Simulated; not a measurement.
Single-point calculation, with input and output: YbS

- system: YbS (P6₃/mmc, 4 atoms in the cell)
- method: DFT, revPBE, plane waves, PAW, no spin polarisation

The structure was built on a prototype by a generator; it need not be a known phase.

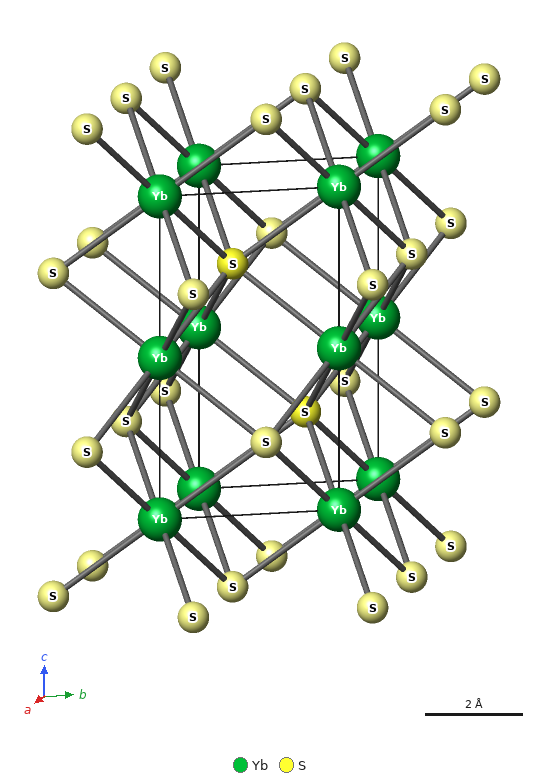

Figure 1. The structure (ball-and-stick view of the cell of the calculation, seen slightly off an axis; neighbours outside the cell are drawn fainter). An atom can appear more than once, as a periodic image. Near neighbours in the periodic cell (some may lie outside the picture): Yb has 6 S at 2.83 Å; S has 6 Yb at 2.83 Å.

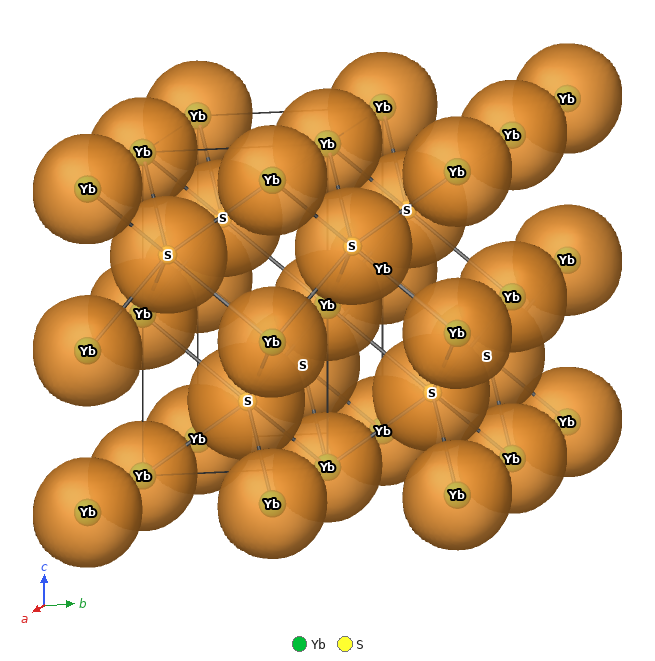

Figure 2. Isosurface of the valence pseudo-density at 0.3 e/Å³ (orange), seen slightly off an axis. Sticks mark near contacts. The outline is the cell set on symmetry axes. At this value the density breaks into separate islands; it holds about 85 % of the electrons treated as valence (semicore included). It is pinched off along the Yb–S (2.83 Å) contacts. On the grid the lowest density along these lines, outside the cores, is 0.23 e/Å³ (Yb–S, 2.83 Å). In a PAW calculation such maps are meaningful between the atoms, not at the nuclei.

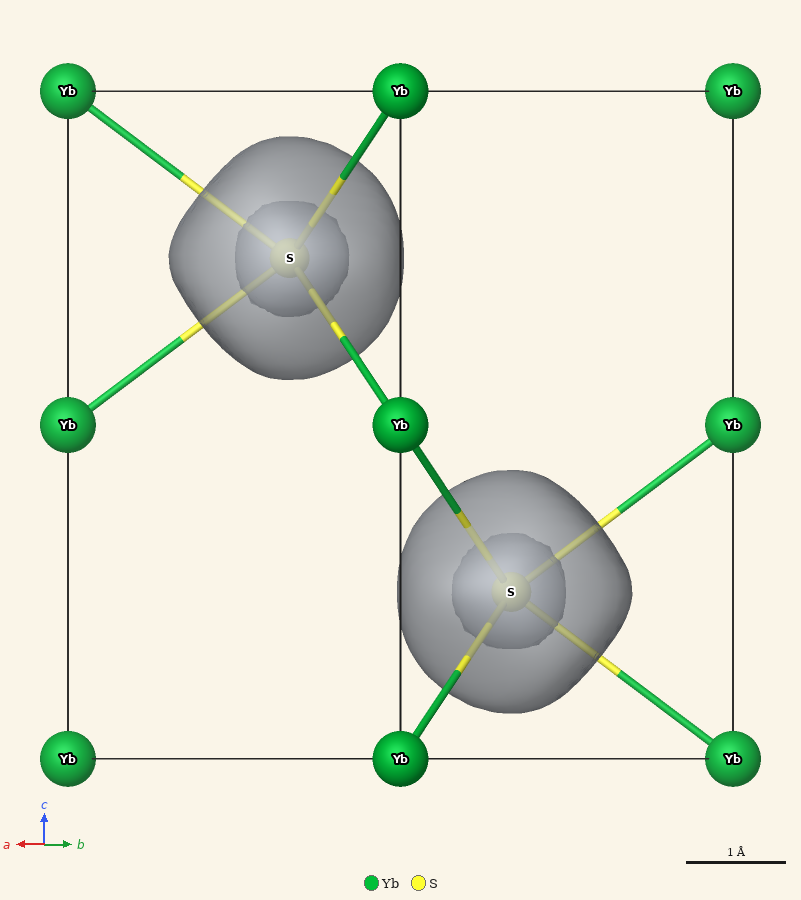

Figure 3. Isosurface of the ELF at 0.75 (grey), seen along [110]. Only the valence region is drawn (cores and ρ < 0.01 e/Å³ removed). Sticks mark near contacts. The outline is the cell set on symmetry axes. Values along the shortest contacts: Yb–S (2.83 Å): the ELF peaks at about 0.85 in the valence shell of S, 0.8 Å from its nucleus, and drops to about 0.10 between the two atoms (no shared pair; the contact is polar).

The input that produced these results follows, with the program's output.

**Input file**
```yaml
crystal:
  lattice:
    - [3.915959146205, 0.0, 0.0]
    - [-1.957979573103, 3.391320100796, 0.0]
    - [0.0, 0.0, 6.8100233667]
  atoms:
    - { symbol: Yb, position: [0.0, 0.0, 0.0] }
    - { symbol: Yb, position: [0.0, 0.0, 0.5] }
    - { symbol: S, position: [0.3333333333333, 0.6666666666667, 0.25] }
    - { symbol: S, position: [0.6666666666667, 0.3333333333333, 0.75] }
basis:
  ecutwfc: 420
  ecutrho_ratio: 4
kpoints:
  mp_grid: { grid: [10, 10, 6] }
hamiltonian:
  xc: revpbe
scf:
  occupations: { method: gaussian, width: 0.05 }
output:
  forces: true
  stress: true
  write_density: true
  write_potential: true
  elf: true
  volumetric_format: npy
accuracy: medium
```

Run as:
```bash
dft run input.yaml --threads 2 --pin off --max-ram 2662MiB --backend cpu --events-out ev --progress --plain --runs-dir out
```

**Output**
```
Engine: dft, aarch64-unknown-linux-gnu
Pseudopotentials: kind: paw
Pseudopotential: Yb, paw, valence charge 24, recommended cutoff 420 eV (normal), Yb.paw
Pseudopotential: S, paw, valence charge 6, recommended cutoff 420 eV (normal), S.paw
Functional definition: revPBE
  parameter kappa = 1.245
  parameter beta = 0.06672455060314922
  exchange = pbe_x(kappa = kappa, mu = beta*pi^2/3)
  correlation = pbe_c(beta = beta)
Crystal: 4 atoms, lattice volume = 90.439 Å³
Basis set: ecut = 420 eV, 1823 PW (Γ), exchange–correlation on 54×54×96 points (8 copies of the dense FFT grid, shifted against one another)
Bands: 36, of which v1, the nominal top of the filled ones, is band 30 counted from 1 (29 counted from 0)
Symmetry: 24 space group operations
Space group: P63/mmc (ITA 194), of the structure as read, at distance tolerance 4.5e-5 Å
k-points: 56 of 600
Non-local potential: Yb, projectors of the file, l = 0: 3, l = 1: 2, l = 2: 2, l = 3: 3
Non-local potential: S, projectors of the file, l = 0: 2, l = 1: 2, l = 2: 2
PAW form: soft (Blöchl's): semilocal exchange-correlation on the pseudo side does not see the compensation charge
PAW frozen core: Yb, regenerated for the run's functional, and the local potential with it (the file was generated under x = pbe(κ = 0.804, μ = 0.2195149727645171), c = pbe(β = 0.06672455060314922))
PAW frozen core: S, regenerated for the run's functional, and the local potential with it (the file was generated under x = pbe(κ = 0.804, μ = 0.2195149727645171), c = pbe(β = 0.06672455060314922))
PAW one-centre angular grid: Yb, 590 points (default); XC on 64 Gauss nodes
PAW one-centre angular grid: S, 110 points (default); XC on 64 Gauss nodes
Initial density: superposition of atomic densities (neutral atoms: chi_scale 0, normalization atom), corrected by the library's trained network
Initial wavefunctions: pseudopotential atomic-orbital guess
Functional: x = revpbe(κ = 1.245, μ = 0.2195149727645171), c = pbe(β = 0.06672455060314922)
SCF iter   1: F=—  HF=-29424.258432 eV  |F-HF|=—  |Δ(HF+E_count)|=         —  Δρ=1.67e-2  dr2=2.10e-1  ethr=1.77e-3  ⟨swp⟩=6.5  Hψ=8250  notcnv=0  defer=1
preconditioner: auto → Kerker (q_TF=auto, 2.548 Å⁻¹)  [metal: Δε(μ)=0.025 eV  Ē_g=10.016 eV  σ=0.050 eV  W_gap=0.27  n_scr=22 (ndim 8)  ℏωp=29.2 eV  f_vac=0.006  D(μ)=0.40/eV (n_scr^D=0)]
SCF iter   2: F=—  HF=-29424.225961 eV  |F-HF|=—  |Δ(HF+E_count)|=   3.25e-2  Δρ=2.32e-3  dr2=6.21e-3  ethr=3.51e-4  ⟨swp⟩=2.8  Hψ=4241  notcnv=0  defer=86
SCF iter   3: F=—  HF=-29424.221881 eV  |F-HF|=—  |Δ(HF+E_count)|=   4.08e-3  Δρ=2.71e-3  dr2=8.08e-3  ethr=1.03e-5  ⟨swp⟩=2.1  Hψ=3036  notcnv=0  defer=86
SCF iter   4: F=—  HF=-29424.219288 eV  |F-HF|=—  |Δ(HF+E_count)|=   2.59e-3  Δρ=6.87e-4  dr2=6.89e-4  ethr=1.03e-5  ⟨swp⟩=2.0  Hψ=3350  notcnv=0  defer=86
SCF iter   5: F=—  HF=-29424.219474 eV  |F-HF|=—  |Δ(HF+E_count)|=   1.86e-4  Δρ=2.21e-4  dr2=5.23e-5  ethr=1.15e-6  ⟨swp⟩=2.0  Hψ=3469  notcnv=0  defer=86
SCF iter   6: F=—  HF=-29424.219550 eV  |F-HF|=—  |Δ(HF+E_count)|=   7.60e-5  Δρ=1.51e-4  dr2=2.33e-5  ethr=8.72e-8  ⟨swp⟩=2.2  Hψ=3062  notcnv=0  defer=86
SCF iter   7: F=—  HF=-29424.219553 eV  |F-HF|=—  |Δ(HF+E_count)|=   2.72e-6  Δρ=2.75e-5  dr2=1.00e-6  ethr=3.88e-8  ⟨swp⟩=2.7  Hψ=3765  notcnv=0  defer=86
SCF iter   8: F=—  HF=-29424.219554 eV  |F-HF|=—  |Δ(HF+E_count)|=   8.46e-7  Δρ=1.55e-5  dr2=2.13e-7  ethr=1.67e-9  ⟨swp⟩=2.2  Hψ=3287  notcnv=0  defer=86
SCF iter   9: F=-29424.219554 eV  HF=-29424.219554 eV  |F-HF|=1.93e-10  |Δ(HF+E_count)|=   5.22e-8  Δρ=3.96e-6  dr2=1.36e-8  ethr=1.67e-10  ⟨swp⟩=15.8  Hψ=18333  notcnv=0
SCF 1 converged in 9 iterations: F = -29424.219554 eV  dr2 = 1.36e-8
  greatest PAW one-centre occupation: 0.996 electrons in one spin orbital (limit 2), on the Yb atom at site 1 (counted from 0), in its partial waves of l = 0
SCF converged after 9 iterations
Free energy (F): -29424.219554 eV
Harris-Foulkes:  -29424.219554 eV  (|F-HF|=1.93e-10)
Internal energy: -29424.217737 eV  (E = F + TS)
E sigma→0 (E₀):  -29424.218645 eV
Entropy (-TS):   -0.001816 eV (-0.454 meV/atom)
Fermi energy:    12.397724 eV
--- Per-component energies (eV) ---
  E_band       = 136.952396
  E_kinetic    = 930.522950
  E_local      = -12772.008299  (includes V_loc(G=0)·N_el)
  E_nonlocal   = 1156.996060
  E_hartree    = 5594.079791
  E_xc         = -526.450827
  E_vxc        = -587.889433  (∫ρ·V_xc dr)
  E_paw        = -15932.653946  (= ΣΔE_a)
  E_vpaw       = 221.181420  (= ΣTr[D̂ρ^β])
  E_aug_tail   = 0.000009  (compensation charges beyond the density's cutoff)
  E_ewald      = -7874.441420
  E_core_change = -0.262056  (= ΣΔE_core)
  E_smearing   = -0.001816  (= −TS)
  E_closure    = 0.000000  (closes the sum)
  Σ components = -29424.219554   (vs F -29424.219554, Δ=0.00e0)
--- Forces (eV/Å), atoms counted from 1 ---
  atom   1  Yb    -0.00000000    -0.00000000    -0.00000000
  atom   2  Yb    -0.00000000    -0.00000000     0.00000000
  atom   3  S      0.00000000    -0.00000000     0.00000000
  atom   4  S      0.00000000     0.00000000     0.00000000
  max |Σ_I F_I| component: 4.63e-18 eV/Å
--- Stress (GPa, compression-positive) ---
        1.915276      -0.000000      -0.000000
       -0.000000       1.915276       0.000000
       -0.000000       0.000000       2.129884
  P = ⅓ Tr σ = 1.9868 GPa (19.868 kbar)
--- Band table (eV; the first three rows and the last of 56) ---
  k-point 0: bands = ["-39.1505", "-39.1319", "-11.9064", "-11.5400", "-11.5400", "-11.4886", "-11.4886", "-11.4134", "-1.8545", "-0.8593", "6.1212", "8.5157", "8.5157", "9.2712", "9.5820", "9.5820", "12.0502", "12.0820", "12.0910", "12.0910", "12.1472", "12.1472", "12.1573", "12.2031", "12.2031", "12.2299", "12.2321", "12.4252", "12.4328", "12.4447", "12.4447", "13.5890", "14.3916", "14.3916", "14.5448", "14.5448"]
  k-point 1: bands = ["-39.1492", "-39.1331", "-11.8752", "-11.5366", "-11.5366", "-11.4920", "-11.4920", "-11.4484", "-1.7936", "-0.9343", "6.2847", "8.5738", "8.5738", "8.9382", "9.4920", "9.4920", "12.0537", "12.0868", "12.0960", "12.0960", "12.1488", "12.1530", "12.1530", "12.1937", "12.1937", "12.2048", "12.2301", "12.2320", "12.3928", "12.3928", "12.9091", "13.9157", "14.5054", "14.5054", "14.7745", "14.7745"]
  k-point 2: bands = ["-39.1458", "-39.1365", "-11.7887", "-11.5425", "-11.5272", "-11.5272", "-11.5015", "-11.5015", "-1.6242", "-1.1310", "6.7439", "8.2101", "8.7398", "8.7398", "9.2640", "9.2640", "12.0636", "12.1005", "12.1108", "12.1108", "12.1135", "12.1427", "12.1578", "12.1578", "12.1863", "12.1863", "12.2305", "12.2316", "12.2991", "12.2991", "13.5647", "14.7733", "14.8262", "14.8262", "15.0635", "15.2525"]
  k-point 55: bands = ["-39.1351", "-39.1351", "-11.6699", "-11.6699", "-11.6277", "-11.6277", "-11.6090", "-11.6090", "-0.9294", "-0.9294", "7.3740", "7.3740", "7.8646", "7.8646", "8.2345", "8.2345", "12.0910", "12.0910", "12.0982", "12.0982", "12.1153", "12.1153", "12.1480", "12.1480", "12.1809", "12.1809", "12.1995", "12.1995", "12.2166", "12.2166", "14.3596", "14.3596", "15.8481", "15.8481", "16.6603", "16.6603"]
```

**File rho_z.tsv**
```
# z_ang	rho[e/angstrom^3]
# format = dft-planar-average/11
# lattice	3.915959146	0.000000000	0.000000000
# lattice	-1.957979573	3.391320101	0.000000000
# lattice	0.000000000	0.000000000	6.810023367
# sites	4
# site	70	0.000000000	0.000000000	0.000000000
# site	70	0.000000000	0.000000000	3.405011683
# site	16	-0.000000000	2.260880067	1.702505842
# site	16	1.957979573	1.130440034	5.107517525
0.000000	2.014501e0
0.141875	1.831314e0
0.283751	1.386950e0
0.425626	9.029530e-1
0.567502	5.453475e-1
0.709377	3.510245e-1
0.851253	2.763982e-1
0.993128	2.673653e-1
1.135004	2.857693e-1
1.276879	3.072168e-1
1.418755	3.189307e-1
1.560630	3.207123e-1
1.702506	3.198784e-1
1.844381	3.207123e-1
1.986257	3.189307e-1
2.128132	3.072168e-1
2.270008	2.857693e-1
2.411883	2.673653e-1
2.553759	2.763982e-1
2.695634	3.510245e-1
2.837510	5.453475e-1
2.979385	9.029530e-1
3.121261	1.386950e0
3.263136	1.831314e0
3.405012	2.014501e0
3.546887	1.831314e0
3.688763	1.386950e0
3.830638	9.029530e-1
3.972514	5.453475e-1
4.114389	3.510245e-1
4.256265	2.763982e-1
4.398140	2.673653e-1
4.540016	2.857693e-1
4.681891	3.072168e-1
4.823767	3.189307e-1
4.965642	3.207123e-1
5.107518	3.198784e-1
5.249393	3.207123e-1
5.391268	3.189307e-1
5.533144	3.072168e-1
5.675019	2.857693e-1
5.816895	2.673653e-1
5.958770	2.763982e-1
6.100646	3.510245e-1
6.242521	5.453475e-1
6.384397	9.029530e-1
6.526272	1.386950e0
6.668148	1.831314e0
```

**Key numbers**

```json
{"quantity": "outcome", "value": "converged"}
{"quantity": "space group (tolerance 0.01 Å)", "value": "P6₃/mmc (194)"}
{"quantity": "electrons treated", "value": "60"}
{"quantity": "free energy", "value": "−29424.2196 eV"}
{"quantity": "Fermi energy", "value": "12.398 eV"}
{"quantity": "pressure", "value": "1.99 GPa"}
{"quantity": "largest force (length of the vector)", "value": "under 0.001 eV/Å"}
{"quantity": "hardware", "value": "2 threads of Arm Neoverse V2, 24 GiB of memory available, shared host"}
{"quantity": "wall time", "value": "6.5 s (CPU time 13 s)"}
{"quantity": "peak memory", "value": "0.43 GiB"}
```

**Remarks**

Settings chosen away from the usual ones: hamiltonian.xc = "revpbe", accuracy = "medium".
